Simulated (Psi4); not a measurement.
## C3H4F2: energy and gradient calculation

C3H4F2, SMILES C=CC(F)F, computed with wB97X-D/def2-SVPD, RKS (Psi4 1.11).

The geometry comes from this level: PBE0-D4/def2-TZVP.

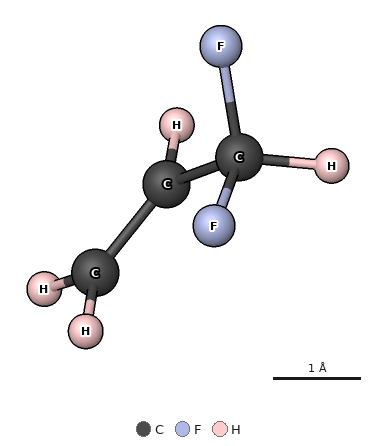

Figure 1. The input geometry (ball-and-stick view, seen at a tilt). Bond lengths as drawn: C–C 1.32 to 1.49 Å, C–F 1.35 to 1.36 Å and C–H 1.08 to 1.10 Å.

### Input file (job.inp)
```
memory 1600 MB

molecule {
  0 1
  C     -0.521900    -0.520600    -1.183700
  C      0.228000    -0.538200    -0.095400
  C      0.252000     0.558900     0.913000
  F     -0.462400     1.634000     0.503400
  F      1.535300     0.972500     1.112300
  H     -1.169700     0.318600    -1.407000
  H     -0.507700    -1.345300    -1.885700
  H      0.877500    -1.376400     0.137500
  H     -0.142500     0.250400     1.888600
  symmetry c1
}

set {
  basis    def2-SVPD
  scf_type df
}

e, wfn = gradient('wb97x-d', return_wfn=True)
print_variables()
```

Hardware: 1 thread of AMD EPYC (Zen 5), 16 GiB of memory available, shared host.

Command:
```bash
psi4 job.inp job.out -n 1
```

### What the program printed
```
Psi4 1.11 release

gradient() will perform analytic gradient computation.

   => Loading Basis Set <=

    Name: DEF2-SVPD
    Role: ORBITAL
    Keyword: BASIS

   => WB97X-D: Empirical Dispersion <=

    Chai and Head-Gordon Dispersion Correction

        s6 =       1.000000

         ---------------------------------------------------------
                                   SCF
                              RKS Reference
                        1 Threads,   1525 MiB Core
         ---------------------------------------------------------

  ==> Geometry <==

    Molecular point group: c1
    Full point group: C1

    Geometry (in Angstrom), charge = 0, multiplicity = 1:

       Center              X                  Y                   Z               Mass
    ------------   -----------------  -----------------  -----------------  -----------------
         C           -0.764515299834    -1.050549972847    -1.504430694892    12.000000000000
         C           -0.014615299834    -1.068149972847    -0.416130694892    12.000000000000
         C            0.009384700166     0.028950027153     0.592269305108    12.000000000000
         F           -0.705015299834     1.104050027153     0.182669305108    18.998403162730
         F            1.292684700166     0.442550027153     0.791569305108    18.998403162730
         H           -1.412315299834    -0.211349972847    -1.727730694892     1.007825032230
         H           -0.750315299834    -1.875249972847    -2.206430694892     1.007825032230
         H            0.634884700166    -1.906349972847    -0.183230694892     1.007825032230
         H           -0.385115299834    -0.279549972847     1.567869305108     1.007825032230

  Running in c1 symmetry.

  Rotational constants: A =      0.29852  B =      0.14078  C =      0.10432 [cm^-1]
  Rotational constants: A =   8949.47646  B =   4220.42885  C =   3127.41444 [MHz]
  Nuclear repulsion =  176.659445294674128

  Charge       = 0
  Multiplicity = 1
  Electrons    = 40
  Nalpha       = 20
  Nbeta        = 20

  ==> Algorithm <==

  SCF Algorithm Type is DF.
  DIIS enabled.
  MOM disabled.
  Fractional occupation disabled.
  Guess Type is SAD.
  Energy threshold   = 1.00e-08
  Density threshold  = 1.00e-08
  Integral threshold = 1.00e-12

  ==> Primary Basis <==

  Basis Set: DEF2-SVPD
    Blend: DEF2-SVPD
    Number of shells: 58
    Number of basis functions: 138
    Number of Cartesian functions: 148
    Spherical Harmonics?: true
    Max angular momentum: 2

  ==> DFT Potential <==

   => LibXC <=

    Version 7.1.2

   => Composite Functional: WB97X-D <=

    wB97X-D Hyb-GGA Exchange-Correlation Functional

    Deriv               =              1
    GGA                 =           TRUE
    Meta                =          FALSE

    Exchange Hybrid     =           TRUE
    MP2 Hybrid          =          FALSE

   => Exchange-Correlation Functionals <=

    1.0000   wB97X-D range-separated functional

   => Exact (HF) Exchange <=

    0.7780            HF,LR [omega = 0.2000]
    0.2220               HF

   => LibXC Density Thresholds  <==

    XC_HYB_GGA_XC_WB97X_D:  1.00E-14

   => Molecular Quadrature <=

    Radial Scheme          =       TREUTLER
    Pruning Scheme         =           NONE
    Nuclear Scheme         =       TREUTLER

    Blocking Scheme        =         OCTREE
    BS radius alpha        =              1
    Pruning alpha          =              1
    Radial Points          =             75
    Spherical Points       =            302
    Total Points           =         194813
    Total Blocks           =           1502
    Max Points             =            256
    Max Functions          =            137
    Weights Tolerance      =       1.00E-15

   => Loading Basis Set <=

    Name: (DEF2-SVPD AUX)
    Role: JKFIT
    Keyword: DF_BASIS_SCF

  ==> Integral Setup <==

  DFHelper Memory: AOs need 0.196 GiB; user supplied 0.429 GiB.
  SCF_SUBTYPE=INCORE selected. In-core MEM_DF algorithm will be used.
  Using in-core AOs.

  ==> MemDFJK: Density-Fitted J/K Matrices <==

    J tasked:                   Yes
    K tasked:                   Yes
    wK tasked:                  Yes
    Omega:                2.000E-01
    Memory [MiB]:               439
    Algorithm:                 Core
    Schwarz Cutoff:           1E-12
    Mask sparsity (%):       0.5671
    Fitting Condition:        1E-10

   => Auxiliary Basis Set <=

  Basis Set: (DEF2-SVPD AUX)
    Blend: DEF2-UNIVERSAL-JKFIT
    Number of shells: 149
    Number of basis functions: 451
    Number of Cartesian functions: 533
    Spherical Harmonics?: true
    Max angular momentum: 4

  Cached 100.0% of DFT collocation blocks in 0.689 [GiB].

  Minimum eigenvalue in the overlap matrix is 7.0774740093E-05.
  Reciprocal condition number of the overlap matrix is 7.0677842073E-06.
    Using symmetric orthogonalization.

  ==> Pre-Iterations <==

  SCF Guess: Superposition of Atomic Densities via on-the-fly atomic UHF (no occupation information).

   -------------------------
    Irrep   Nso     Nmo
   -------------------------
     A        138     138
   -------------------------
    Total     138     138
   -------------------------

  ==> Iterations <==

                           Total Energy        Delta E     RMS |[F,P]|

   @DF-RKS iter SAD:  -315.48968560450317   -3.15490e+02   0.00000e+00
   @DF-RKS iter   1:  -315.94052444313485   -4.50839e-01   3.86495e-03 ADIIS/DIIS
   @DF-RKS iter   2:  -315.99437390981404   -5.38495e-02   3.24497e-03 ADIIS/DIIS
   @DF-RKS iter   3:  -316.06908706233150   -7.47132e-02   4.69659e-04 ADIIS/DIIS
   @DF-RKS iter   4:  -316.07057667057660   -1.48961e-03   1.43783e-04 ADIIS/DIIS
   @DF-RKS iter   5:  -316.07076044861117   -1.83778e-04   2.42480e-05 DIIS
   @DF-RKS iter   6:  -316.07076696077746   -6.51217e-06   1.00289e-05 DIIS
   @DF-RKS iter   7:  -316.07076786974983   -9.08972e-07   2.29046e-06 DIIS
   @DF-RKS iter   8:  -316.07076794748411   -7.77343e-08   1.23020e-06 DIIS
   @DF-RKS iter   9:  -316.07076796179211   -1.43080e-08   2.41342e-07 DIIS
   @DF-RKS iter  10:  -316.07076796256354   -7.71422e-10   1.30202e-07 DIIS
   @DF-RKS iter  11:  -316.07076796272588   -1.62345e-10   2.97811e-08 DIIS
   @DF-RKS iter  12:  -316.07076796273958   -1.36993e-11   5.98825e-09 DIIS
  Energy and wave function converged.

  ==> Post-Iterations <==

   Electrons on quadrature grid:
      Ntotal   =   39.9999755292 ; deviation = -2.447e-05

    Orbital Energies [Eh]
    ---------------------

    Doubly Occupied:

       1A    -24.840595     2A    -24.836194     3A    -10.469998
       4A    -10.324228     5A    -10.319960     6A     -1.351463
       7A     -1.289248     8A     -0.906078     9A     -0.798357
      10A     -0.694151    11A     -0.655912    12A     -0.648814
      13A     -0.617036    14A     -0.553495    15A     -0.520027
      16A     -0.519179    17A     -0.499360    18A     -0.482023
      19A     -0.433989    20A     -0.380505

    Virtual:

      21A      0.047451    22A      0.091626    23A      0.111478
      24A      0.125317    25A      0.156303    26A      0.158900
      27A      0.180505    28A      0.192784    29A      0.210878
      30A      0.218832    31A      0.232556    32A      0.239113
      33A      0.246221    34A      0.259131    35A      0.268274
      36A      0.290426    37A      0.299891    38A      0.310693
      39A      0.331450    40A      0.339941    41A      0.365802
      42A      0.372967    43A      0.376971    44A      0.395063
      45A      0.397702    46A      0.414313    47A      0.428159
      48A      0.430807    49A      0.440162    50A      0.476849
      51A      0.483816    52A      0.488961    53A      0.507624
      54A      0.515117    55A      0.519639    56A      0.539252
      57A      0.547990    58A      0.560621    59A      0.571890
      60A      0.578835    61A      0.591880    62A      0.611937
      63A      0.638527    64A      0.647516    65A      0.672450
      66A      0.689871    67A      0.712306    68A      0.741058
      69A      0.770095    70A      0.810506    71A      0.823307
      72A      0.852496    73A      0.872036    74A      0.886310
      75A      0.895711    76A      0.944943    77A      0.965097
      78A      0.980629    79A      0.995031    80A      1.014129
      81A      1.052048    82A      1.061954    83A      1.069589
      84A      1.100797    85A      1.115271    86A      1.149950
      87A      1.180077    88A      1.195970    89A      1.230425
      90A      1.246469    91A      1.293048    92A      1.353313
      93A      1.466739    94A      1.562182    95A      1.596919
      96A      1.628049    97A      1.690153    98A      1.738983
      99A      1.784743   100A      1.847529   101A      1.871273
     102A      1.877894   103A      1.883039   104A      1.923441
     105A      1.973913   106A      1.984945   107A      2.046899
     108A      2.055727   109A      2.073759   110A      2.103842
     111A      2.164676   112A      2.169087   113A      2.227544
     114A      2.326942   115A      2.364942   116A      2.390976
     117A      2.403000   118A      2.472480   119A      2.507155
     120A      2.544099   121A      2.581442   122A      2.634642
     123A      2.758122   124A      2.940304   125A      2.982746
     126A      3.048391   127A      3.200461   128A      3.398240
     129A      3.426053   130A      3.456302   131A      3.468142
     132A      3.491847   133A      3.519974   134A      3.551417
     135A      3.665974   136A      3.725732   137A      3.931138
     138A      4.084799

    Final Occupation by Irrep:
              A
    DOCC [    20 ]
    NA   [    20 ]
    NB   [    20 ]

  @DF-RKS Final Energy:  -316.07076796273958

   => Energetics <=

    Nuclear Repulsion Energy =            176.6594452946741285
    One-Electron Energy =                -784.8540026351124652
    Two-Electron Energy =                 319.0390700844613434
    DFT Exchange-Correlation Energy =     -26.9128335930598865
    Empirical Dispersion Energy =          -0.0024471137027071
    VV10 Nonlocal Energy =                  0.0000000000000000
    Total Energy =                       -316.0707679627395805

Computation Completed

Properties will be evaluated at   0.000000,   0.000000,   0.000000 [a0]

Properties computed using the SCF density matrix

 Multipole Moments:

 ------------------------------------------------------------------------------------
     Multipole            Electronic (a.u.)      Nuclear  (a.u.)        Total (a.u.)
 ------------------------------------------------------------------------------------

 L = 1.  Multiply by 2.5417464519 to convert [e a0] to [Debye]
 Dipole X            :          1.9965193           -2.3476294           -0.3511102
 Dipole Y            :          4.6576130           -5.4643300           -0.8067171
 Dipole Z            :          3.2352320           -3.3091519           -0.0739199
 Magnitude           :                                                    0.8829127

 ------------------------------------------------------------------------------------

	total time  =          9 seconds =       0.15 minutes

         ------------------------------------------------------------
                                   SCF GRAD
         ------------------------------------------------------------

  ==> Geometry <==

    Molecular point group: c1
    Full point group: C1

    Geometry (in Angstrom), charge = 0, multiplicity = 1:

       Center              X                  Y                   Z               Mass
    ------------   -----------------  -----------------  -----------------  -----------------
         C           -0.764515299834    -1.050549972847    -1.504430694892    12.000000000000
         C           -0.014615299834    -1.068149972847    -0.416130694892    12.000000000000
         C            0.009384700166     0.028950027153     0.592269305108    12.000000000000
         F           -0.705015299834     1.104050027153     0.182669305108    18.998403162730
         F            1.292684700166     0.442550027153     0.791569305108    18.998403162730
         H           -1.412315299834    -0.211349972847    -1.727730694892     1.007825032230
         H           -0.750315299834    -1.875249972847    -2.206430694892     1.007825032230
         H            0.634884700166    -1.906349972847    -0.183230694892     1.007825032230
         H           -0.385115299834    -0.279549972847     1.567869305108     1.007825032230

  Nuclear repulsion =  176.659445294674128

  ==> Basis Set <==

  Basis Set: DEF2-SVPD
    Blend: DEF2-SVPD
    Number of shells: 58
    Number of basis functions: 138
    Number of Cartesian functions: 148
    Spherical Harmonics?: true
    Max angular momentum: 2

  ==> DFJKGrad: Density-Fitted SCF Gradients <==

    Gradient:                    1
    J tasked:                  Yes
    K tasked:                  Yes
    wK tasked:                 Yes
    Omega:               2.000E-01
    Integrals threads:           1
    Memory [MiB]:             1144
    Schwarz Cutoff:          1E-12
    Fitting Condition:       1E-10

   => Auxiliary Basis Set <=

  Basis Set: (DEF2-SVPD AUX)
    Blend: DEF2-UNIVERSAL-JKFIT
    Number of shells: 149
    Number of basis functions: 451
    Number of Cartesian functions: 533
    Spherical Harmonics?: true
    Max angular momentum: 4

  ==> DFT Potential <==

   => LibXC <=

    Version 7.1.2

   => Composite Functional: WB97X-D <=

    wB97X-D Hyb-GGA Exchange-Correlation Functional

    Deriv               =              1
    GGA                 =           TRUE
    Meta                =          FALSE

    Exchange Hybrid     =           TRUE
    MP2 Hybrid          =          FALSE

   => Exchange-Correlation Functionals <=

    1.0000   wB97X-D range-separated functional

   => Exact (HF) Exchange <=

    0.7780            HF,LR [omega = 0.2000]
    0.2220               HF

   => LibXC Density Thresholds  <==

    XC_HYB_GGA_XC_WB97X_D:  1.00E-14

   => Molecular Quadrature <=

    Radial Scheme          =       TREUTLER
    Pruning Scheme         =           NONE
    Nuclear Scheme         =       TREUTLER

    Blocking Scheme        =         OCTREE
    BS radius alpha        =              1
    Pruning alpha          =              1
    Radial Points          =             75
    Spherical Points       =            302
    Total Points           =         194813
    Total Blocks           =           1502
    Max Points             =            256
    Max Functions          =            137
    Weights Tolerance      =       1.00E-15

  -Total Gradient:
     Atom            X                  Y                   Z
    ------   -----------------  -----------------  -----------------
       1        0.002455911683     0.000264491179     0.003981830556
       2       -0.001920160201    -0.000049721874    -0.003106326994
       3       -0.000768047155    -0.002530596744    -0.000304014691
       4        0.000965160582    -0.001652689675     0.000256766009
       5       -0.001785325659    -0.000674176290    -0.000470411900
       6        0.003062820155    -0.003990585096     0.001067246860
       7       -0.000232958951     0.003850929951     0.003031237191
       8       -0.002941006606     0.003838616095    -0.001061452937
       9        0.001307542102     0.000978939358    -0.003418931687

	total time  =          2 seconds =       0.03 minutes

  Variable Map:
  ----------------------------------------------------------------------------
  "CURRENT ENERGY"                       =>    -316.070767962740
  "CURRENT REFERENCE ENERGY"             =>    -316.070767962740
  "DD SOLVATION ENERGY"                  =>       0.000000000000
  "DFT FUNCTIONAL TOTAL ENERGY"          =>    -316.068320849037
  "DFT TOTAL ENERGY"                     =>    -316.070767962740
  "DFT VV10 ENERGY"                      =>       0.000000000000
  "DFT XC ENERGY"                        =>     -26.912833593060
  "DISPERSION CORRECTION ENERGY"         =>      -0.002447113703
  "GRID ELECTRONS ALPHA"                 =>      19.999987764615
  "GRID ELECTRONS BETA"                  =>      19.999987764615
  "GRID ELECTRONS TOTAL"                 =>      39.999975529231
  "NUCLEAR REPULSION ENERGY"             =>     176.659445294674
  "ONE-ELECTRON ENERGY"                  =>    -784.854002635112
  "PCM POLARIZATION ENERGY"              =>       0.000000000000
  "PE ENERGY"                            =>       0.000000000000
  "SCF ITERATION ENERGY"                 =>    -316.070767962740
  "SCF ITERATIONS"                       =>      12.000000000000
  "SCF TOTAL ENERGY"                     =>    -316.070767962740
  "TWO-ELECTRON ENERGY"                  =>     319.039070084461
  "WB97X-D DISPERSION CORRECTION ENERGY" =>      -0.002447113703
  "XC GRID RADIAL POINTS"                =>      75.000000000000
  "XC GRID SPHERICAL POINTS"             =>     302.000000000000
  "XC GRID TOTAL POINTS"                 =>  194813.000000000000

  Array Variable Map:
  ----------------------------------------------------------------------------
  "-D GRADIENT"                          =>       0.000028601362 ... -0.000000824907 9 by 3
  "CURRENT DIPOLE"                       =>      -0.351110173209 ... -0.073919897853 1 by 3
  "CURRENT GRADIENT"                     =>       0.002455911683 ... -0.003418931687 9 by 3
  "DFT TOTAL GRADIENT"                   =>       0.002455911683 ... -0.003418931687 9 by 3
  "SCF DIPOLE"                           =>      -0.351110173209 ... -0.073919897853 1 by 3
  "SCF TOTAL ENERGIES"                   =>    -315.489685604503 ... -316.070767962740 1 by 13
  "SCF TOTAL GRADIENT"                   =>       0.002455911683 ... -0.003418931687 9 by 3

    Psi4 run time: 0:00:10.94
```

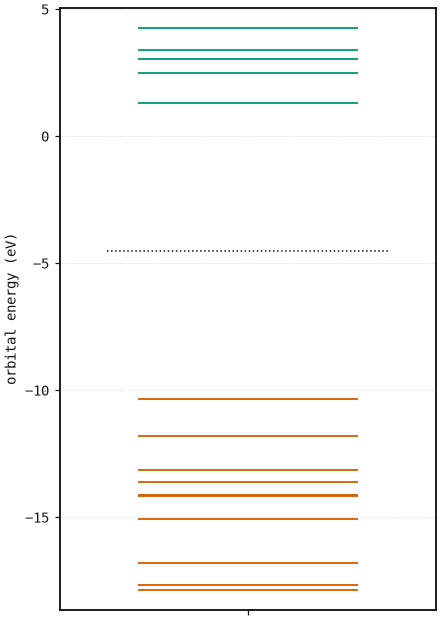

Figure 2. Orbital energies near the frontier; the dotted line parts filled from empty levels, and levels within 0.02 eV of each other stand side by side. Highest filled −10.35 eV, lowest empty 1.29 eV, 11.64 eV apart.

### Summary

- outcome: converged
- total energy: −316.070768 hartree
- dispersion energy: −0.002447 hartree
- basis functions: 138
- largest force: 0.264 eV/Å
- HOMO: −10.35 eV
- LUMO: 1.29 eV
- dipole moment: 2.24 D
- wall time: 12 s
- peak memory: 1.1 GiB
